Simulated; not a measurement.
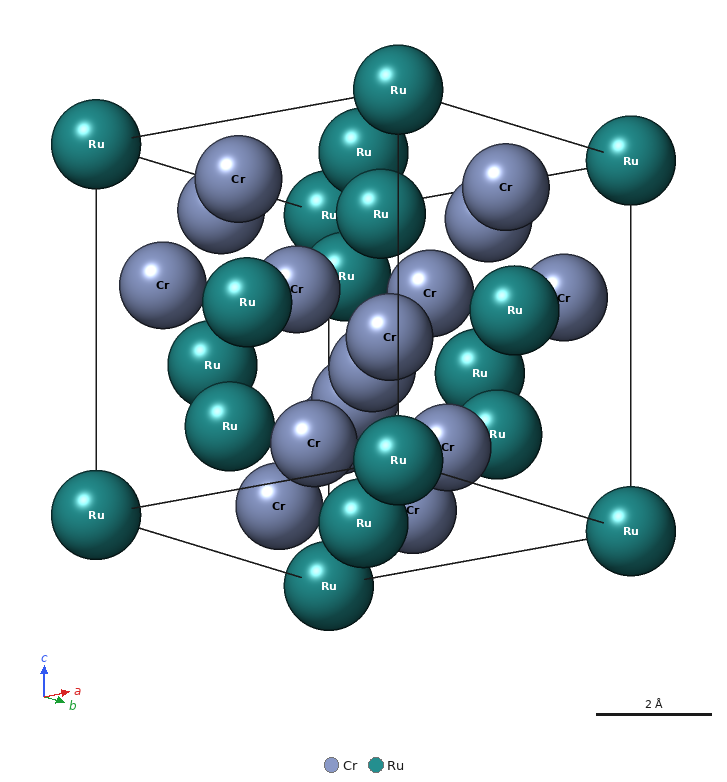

The starting structure (spheres-only view of the cell 4 times as large as that of the calculation, set on its symmetry axes, seen at an oblique angle).

Run report: Cr$_{2}$Ru, geometry relaxation (part 1 of 2)

The run: geometry relaxation of Cr$_{2}$Ru (Fd-3m, 6 atoms in the cell). Method and program: DFT, PBE, plane waves, PAW, no spin polarisation.

The structure was made by swapping elements on the sites of another compound; it need not be a known phase.

Input file
```yaml
crystal:
  lattice:
    - [0.0, 3.3241515815, 3.3241515815]
    - [3.3241515815, 0.0, 3.3241515815]
    - [3.3241515815, 3.3241515815, 0.0]
  atoms:
    - { symbol: Cr, position: [0.625, 0.625, 0.625] }
    - { symbol: Cr, position: [0.125, 0.625, 0.625] }
    - { symbol: Cr, position: [0.625, 0.625, 0.125] }
    - { symbol: Cr, position: [0.625, 0.125, 0.625] }
    - { symbol: Ru, position: [0.0, 0.0, 0.0] }
    - { symbol: Ru, position: [0.25, 0.25, 0.25] }
basis:
  ecutwfc: 420
kpoints:
  mp_grid: { grid: [10, 10, 10] }
hamiltonian:
  xc: pbe
scf:
  occupations: { method: gaussian, width: 0.1 }
  convergence: { dr2_threshold: 1.0e-06 }
output:
  forces: true
  eigenvalues: true
  stress: true
relax:
  adjacent_minimum: "off"
  f_tol: 0.01
  max_steps: 80
  cell: { stress_tol: 0.05 }
```

Command:
```bash
dft run input.yaml --threads 1 --pin off --max-ram 2560MiB --backend cpu --events-out ev --progress --plain --runs-dir out
```

Log
```
Warning: scf.convergence.dr2_threshold = 1e-6 eV is looser than this run's default, which is 1e-7 eV or tighter. The error in the forces grows as the threshold's square root, so leave the key out unless less accurate forces are enough
Warning: relax.cell: scf.convergence.dr2_threshold = 1e-6 eV is looser than the 6e-10 eV advised for a relaxation that steers and ends on the stress (1e-10 eV for each atom of the cell: 6). What an SCF threshold leaves in a stress goes as its square root, and in the free energy as the threshold itself, and one threshold admits the most on a small cell: of the crystals measured, under no hybrid functional and no lock of the moments, on runs that ended without the residual-converged pass, on stresses that held no estimate of that error, the worst erred by over 100 MPa in a component at 1e-7 eV an atom and by under 5 at 1e-10. Set scf.convergence.dr2_threshold to 6e-10 eV or tighter. The threshold is an SCF's pass mark: one that does not reach it within its budget of iterations ends unconverged, or closes short of it on a stop that the run arms, and scf.convergence.dr2_threshold's page says what that costs each kind of run
Engine: dft, aarch64-unknown-linux-gnu
Pseudopotentials: kind: paw
Pseudopotential: Cr, paw, valence charge 14, recommended cutoff 420 eV (normal), Cr.paw
Pseudopotential: Ru, paw, valence charge 16, recommended cutoff 420 eV (normal), Ru.paw
Functional definition: PBE
  parameter kappa = 0.804
  parameter beta = 0.06672455060314922
  exchange = pbe_x(kappa = kappa, mu = beta*pi^2/3)
  correlation = pbe_c(beta = beta)
Crystal: 6 atoms, lattice volume = 73.464 Å³
Basis set: ecut = 420 eV, 1459 PW (Γ), exchange–correlation on 64×64×64 points (8 copies of the dense FFT grid, shifted against one another)
Bands: 53, of which v1, the nominal top of the filled ones, is band 44 counted from 1 (43 counted from 0)
Symmetry: 48 space group operations
Space group: Fd-3m (ITA 227), of the structure as read, at distance tolerance 4.2e-5 Å
k-points: 47 of 1000
Non-local potential: Cr, projectors of the file, l = 0: 3, l = 1: 2, l = 2: 3, l = 3: 1
Non-local potential: Ru, projectors of the file, l = 0: 3, l = 1: 2, l = 2: 2, l = 3: 1
PAW form: soft (Blöchl's): semilocal exchange-correlation on the pseudo side does not see the compensation charge
PAW one-centre angular grid: Cr, 590 points (default); XC on 64 Gauss nodes
PAW one-centre angular grid: Ru, 590 points (default); XC on 64 Gauss nodes
Initial density: superposition of atomic densities (neutral atoms: chi_scale 0, normalization atom), corrected by the library's trained network
Initial wavefunctions: pseudopotential atomic-orbital guess
Functional: x = pbe(κ = 0.804, μ = 0.2195149727645171), c = pbe(β = 0.06672455060314922)
SCF iter   1: F=—  HF=-25268.137297 eV  |F-HF|=—  |Δ(HF+E_count)|=         —  Δρ=1.05e-2  dr2=1.09e-1  ethr=1.77e-3  ⟨swp⟩=4.2  Hψ=7095  notcnv=0
preconditioner: auto → Kerker (q_TF=auto, 2.812 Å⁻¹)  [metal: Δε(μ)=0.029 eV  Ē_g=3.799 eV  σ=0.100 eV  W_gap=0.16  n_scr=26 (ndim 8)  ℏωp=27.4 eV  f_vac=0.000  D(μ)=4.56/eV (n_scr^D=58)]
SCF iter   2: F=—  HF=-25268.130915 eV  |F-HF|=—  |Δ(HF+E_count)|=   6.38e-3  Δρ=5.04e-3  dr2=2.67e-2  ethr=1.23e-4  ⟨swp⟩=1.0  Hψ=2867  notcnv=0
SCF iter   3: F=—  HF=-25268.128132 eV  |F-HF|=—  |Δ(HF+E_count)|=   2.78e-3  Δρ=1.27e-3  dr2=2.02e-3  ethr=3.03e-5  ⟨swp⟩=1.4  Hψ=2419  notcnv=0
SCF iter   4: F=—  HF=-25268.127814 eV  |F-HF|=—  |Δ(HF+E_count)|=   3.18e-4  Δρ=3.97e-4  dr2=8.96e-5  ethr=2.30e-6  ⟨swp⟩=2.0  Hψ=3239  notcnv=0
SCF iter   5: F=—  HF=-25268.127784 eV  |F-HF|=—  |Δ(HF+E_count)|=   3.00e-5  Δρ=7.74e-5  dr2=3.91e-6  ethr=1.02e-7  ⟨swp⟩=2.0  Hψ=4457  notcnv=0
SCF iter   6: F=-25268.127783 eV  HF=-25268.127783 eV  |F-HF|=3.73e-9  |Δ(HF+E_count)|=   5.97e-7  Δρ=1.57e-5  dr2=9.37e-8  ethr=1.14e-9  ⟨swp⟩=7.7  Hψ=10225  notcnv=0
SCF 1 converged in 6 iterations: F = -25268.127783 eV  dr2 = 9.37e-8
  greatest PAW one-centre occupation: 1.000 electrons in one spin orbital (limit 2), on the Cr atom at site 1 (counted from 0), in its partial waves of l = 0
relax step   1: F+E_penalty+E_count = -25268.12778348 eV  Δ(F+E_penalty+E_count) = +0.000e0 eV  max|allowed force component| = 5.445e-18 eV/Å  Δτ_max = 0.0000 Å  P = +2.175 GPa  Ω = 73.464 Å³  (6 SCF iters, accepted)
Crystal: 6 atoms, lattice volume = 74.061 Å³
Initial density: handed on by an earlier stage of this run
Initial wavefunctions: those handed on with the density
iter 1 solved again at ethr=1.53e-5 eV; its pass at ethr=3.10e-3 eV (dr2=1.35e-2 eV) is discarded
SCF iter   1: F=—  HF=-25268.132301 eV  |F-HF|=—  |Δ(HF+E_count)|=         —  Δρ=2.94e-3  dr2=1.30e-2  ethr=1.53e-5  ⟨swp⟩=2.0  Hψ=8351  notcnv=0
preconditioner: auto → Kerker (q_TF=auto, 2.808 Å⁻¹)  [metal: Δε(μ)=0.014 eV  Ē_g=3.783 eV  σ=0.100 eV  W_gap=0.08  n_scr=26 (ndim 8)  ℏωp=27.3 eV  f_vac=0.000  D(μ)=4.49/eV (n_scr^D=58)]
SCF iter   2: F=—  HF=-25268.131600 eV  |F-HF|=—  |Δ(HF+E_count)|=   7.01e-4  Δρ=1.28e-3  dr2=2.71e-3  ethr=1.48e-5  ⟨swp⟩=1.0  Hψ=2491  notcnv=0
SCF iter   3: F=—  HF=-25268.131427 eV  |F-HF|=—  |Δ(HF+E_count)|=   1.74e-4  Δρ=2.18e-4  dr2=5.46e-5  ethr=3.08e-6  ⟨swp⟩=1.4  Hψ=2528  notcnv=0
SCF iter   4: F=—  HF=-25268.131415 eV  |F-HF|=—  |Δ(HF+E_count)|=   1.17e-5  Δρ=7.93e-5  dr2=2.87e-6  ethr=6.20e-8  ⟨swp⟩=2.0  Hψ=3777  notcnv=0
iter 5 did not close the SCF: its close was put off for the readings that it lacked (scf_convergence_deferred on its scf_iter line)
SCF iter   5: F=-25268.131414 eV  HF=-25268.131414 eV  |F-HF|=3.41e-7  |Δ(HF+E_count)|=   7.88e-7  Δρ=1.91e-5  dr2=4.64e-7  ethr=3.26e-9  ⟨swp⟩=2.0  Hψ=4304  notcnv=0
SCF iter   6: F=-25268.131414 eV  HF=-25268.131414 eV  |F-HF|=7.19e-9  |Δ(HF+E_count)|=   3.13e-8  Δρ=4.88e-6  dr2=1.21e-8  ethr=5.27e-10  ⟨swp⟩=2.2  Hψ=8493  notcnv=0
SCF 2 converged in 6 iterations: F = -25268.131414 eV  dr2 = 1.21e-8
relax step   2: F+E_penalty+E_count = -25268.13141401 eV  Δ(F+E_penalty+E_count) = -3.631e-3 eV  max|allowed force component| = 1.619e-17 eV/Å  Δτ_max = 0.0000 Å  P = -0.031 GPa  Ω = 74.061 Å³  energy of the carried Pulay correction = -3.370e-4 eV  (6 SCF iters, accepted)
Initial wavefunctions: pseudopotential atomic-orbital guess (no wavefunctions were taken with the density)
iter 1 solved again at ethr=1.67e-7 eV; its pass at ethr=3.10e-3 eV (dr2=1.47e-4 eV) is discarded
SCF iter   1: F=—  HF=-25268.131755 eV  |F-HF|=—  |Δ(HF+E_count)|=         —  Δρ=1.72e-5  dr2=4.23e-8  ethr=1.67e-7  ⟨swp⟩=3.0  Hψ=13946  notcnv=0
eigensolver tolerance schedule: the retry pair's looser diagonalisation over-reported the residual by 3477.62 of it (diagonalisation noise at 0.23 of the residual, at the tolerance the schedule requests for it); recorded, not acted on — ethr = c·dr2/N_el stays at c = 1.0e-1
preconditioner: auto → Kerker (q_TF=auto, 2.808 Å⁻¹)  [metal: Δε(μ)=0.017 eV  Ē_g=3.781 eV  σ=0.100 eV  W_gap=0.09  n_scr=26 (ndim 8)  ℏωp=27.3 eV  f_vac=0.000  D(μ)=4.51/eV (n_scr^D=58)]
iter 2 did not close the SCF: its close was put off for the readings that it lacked (scf_convergence_deferred on its scf_iter line)
SCF iter   2: F=-25268.131754 eV  HF=-25268.131754 eV  |F-HF|=6.89e-9  |Δ(HF+E_count)|=   3.96e-7  Δρ=9.43e-6  dr2=1.28e-8  ethr=4.81e-11  ⟨swp⟩=2.7  Hψ=5021  notcnv=0
iter 3 did not close the SCF: its close was put off for the readings that it lacked (scf_convergence_deferred on its scf_iter line)
SCF iter   3: F=-25268.131754 eV  HF=-25268.131754 eV  |F-HF|=1.89e-9  |Δ(HF+E_count)|=   9.13e-9  Δρ=1.39e-6  dr2=2.16e-9  ethr=1.46e-11  ⟨swp⟩=2.0  Hψ=4561  notcnv=0
iter 4 did not close the SCF: its close was put off for the readings that it lacked (scf_convergence_deferred on its scf_iter line)
SCF iter   4: F=-25268.131754 eV  HF=-25268.131754 eV  |F-HF|=2.91e-10  |Δ(HF+E_count)|=  1.16e-10  Δρ=5.67e-7  dr2=4.16e-10  ethr=2.45e-12  ⟨swp⟩=1.1  Hψ=2497  notcnv=0
iter 5 did not close the SCF: its close was put off for the readings that it lacked (scf_convergence_deferred on its scf_iter line)
SCF iter   5: F=-25268.131754 eV  HF=-25268.131754 eV  |F-HF|=7.28e-12  |Δ(HF+E_count)|=  4.37e-11  Δρ=1.09e-7  dr2=1.22e-11  ethr=1.00e-12  ⟨swp⟩=1.1  Hψ=2496  notcnv=0
SCF iter   6: F=-25268.131754 eV  HF=-25268.131754 eV  |F-HF|=7.28e-12  |Δ(HF+E_count)|=  7.28e-12  Δρ=3.14e-8  dr2=5.10e-13  ethr=1.00e-12  ⟨swp⟩=1.0  Hψ=5170  notcnv=0
SCF 3 converged in 6 iterations: F = -25268.131754 eV  dr2 = 5.10e-13
  greatest PAW one-centre occupation: 1.000 electrons in one spin orbital (limit 2), on the Cr atom at site 2 (counted from 0), in its partial waves of l = 0
relax step   3: F+E_penalty+E_count = -25268.13175432 eV  Δ(F+E_penalty+E_count) = -3.403e-4 eV  max|allowed force component| = 2.313e-17 eV/Å  Δτ_max = 0.0000 Å  P = -0.031 GPa  Ω = 74.061 Å³  stress off target by 3.07e-2 GPa  SCF on the basis re-selected at this cell (its energy is not comparable with the rows above)  (6 SCF iters)
```

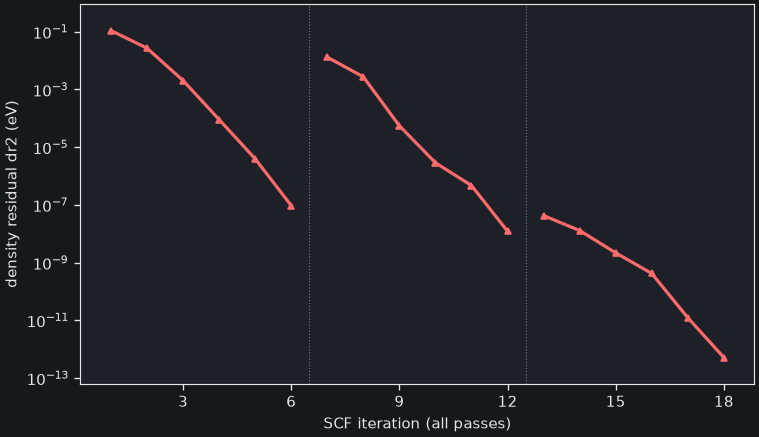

Convergence of the self-consistent field: density residual dr2 against the SCF iteration. The dotted lines part the SCF passes of the relaxation: geometry steps, rejected trials and re-solves on a re-selected basis. The passes take 6, 6 and 6 iterations.

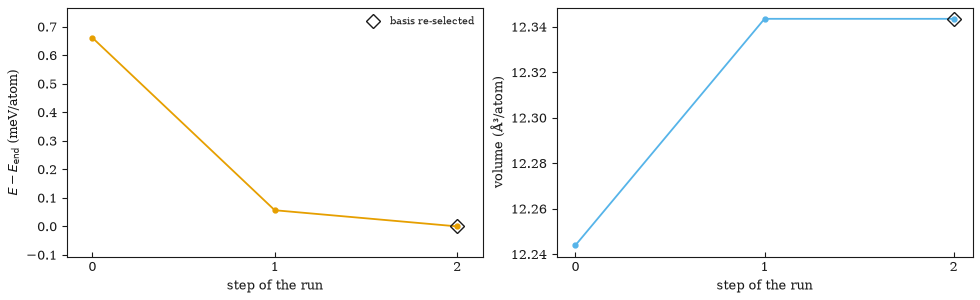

Progress of the relaxation, step by step (the first geometry is step 0 here and step 1 in the log). The energy falls by 0.6 meV per atom in 1 geometry step. All forces vanish by symmetry, so only the cell relaxes. The pressure goes from 2.17 to −0.03 GPa. No atom moves by more than 0.005 Å relative to the cell. A last SCF at the same geometry on a re-selected plane-wave basis shifts the energy by −0.1 meV per atom.

Timing: the run behind this (6 atoms in its input) needed 35 s of wall time on one thread of Arm Neoverse V2, with a peak memory of 0.44 GiB. The host was shared, and the program was a development build.
